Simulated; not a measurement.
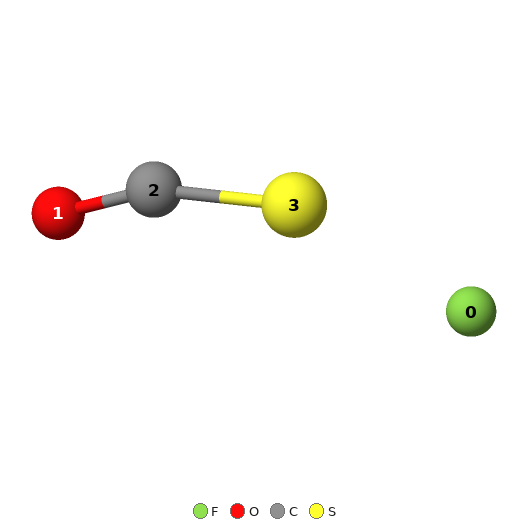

The structure as it stands in the input. Atoms are numbered from 0, in the order of the input.

The calculation was set up as follows.

```yaml
crystal:
  periodic: [false, false, false]
  atoms:
    - {symbol: F, position_ang: [0.578500, -0.050400, -2.436000]}
    - {symbol: O, position_ang: [-1.002600, 0.243000, 1.794800]}
    - {symbol: C, position_ang: [-0.152200, -0.006100, 1.004300]}
    - {symbol: S, position_ang: [0.576400, -0.186500, -0.363000]}
basis:
  gaussian: {orbitals: def2-SVPD}
total_charge: -1
hamiltonian: {xc: pbe, dispersion: d4}
relax: {f_tol: 0.03, max_steps: 250}
```

Command:

```sh
dft run in.yaml --threads 2 --pin off --events-out ev --progress --plain --max-ram 5222MiB
```

Output (its end):

```
mean field -16620.32100775 eV, -610.7855313766 hartree, gradient 1.1e-5 eV, S^2 0.000000; 1 other end points of the search recorded, 0 dependent functions left out
the calculation of the forces begins
reference -16620.32105041 eV, -610.7855329443 hartree; 20, 20 occupied and 73, 73 virtual orbitals, 809 factors
Total energy: -16620.39455472 eV, -610.7882341777 hartree
Atom 0 at     0.928696    -0.165163    -2.620698 Å, force     0.000380    -0.000124     0.000597 eV/Å
Atom 1 at    -0.769047     0.139834     2.122210 Å, force     0.000169    -0.000296     0.000777 eV/Å
Atom 2 at    -0.354036     0.062620     1.004326 Å, force     0.000073     0.000376    -0.000107 eV/Å
Atom 3 at     0.194487    -0.037290    -0.505738 Å, force    -0.000622     0.000044    -0.001267 eV/Å
Dipole moment:    -0.407395     0.071791     1.160216 e Å
```

Cost: the run behind this (4 atoms in its input) needed 13 s of wall time on 2 threads of Arm Neoverse V1. The host was shared, so the time is rough. The program was a development build.
